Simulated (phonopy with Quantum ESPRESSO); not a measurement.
# Vibrational modes of TaO₂

A single layer of TaO₂ with a hexagonal cell, 2.2 Å from its lowest to its highest nuclei. Drawn is one of the zone-centre modes. The arrows give direction and relative size of each atom's displacement. Modes computed with LDA in Quantum ESPRESSO and phonopy by finite displacements in a 1 × 1 × 1 supercell (15 × 15 × 1 k-points for the unit cell).

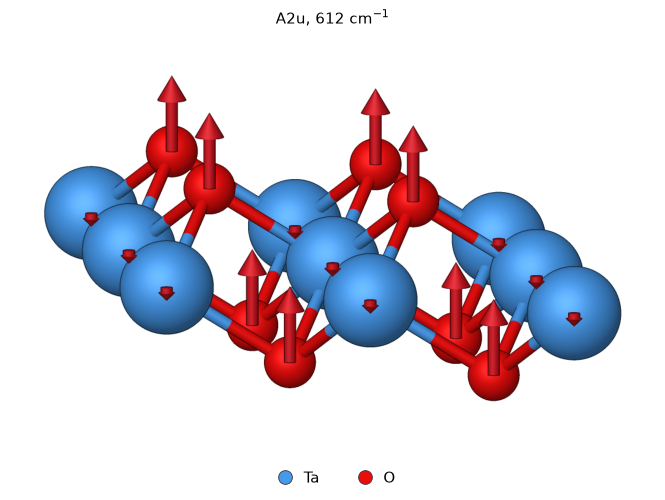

The A2u mode at 612 cm⁻¹: O has 85 % of the kinetic energy.

The run (Quantum ESPRESSO, forces on displaced supercells, LDA, TaO2, 3 atoms, k-mesh 15×15×1, supercell 1×1×1) took 5.4 min on 2 threads of Arm Neoverse V1, shared host.

[This study's Quantum ESPRESSO runs used version 7.5.]
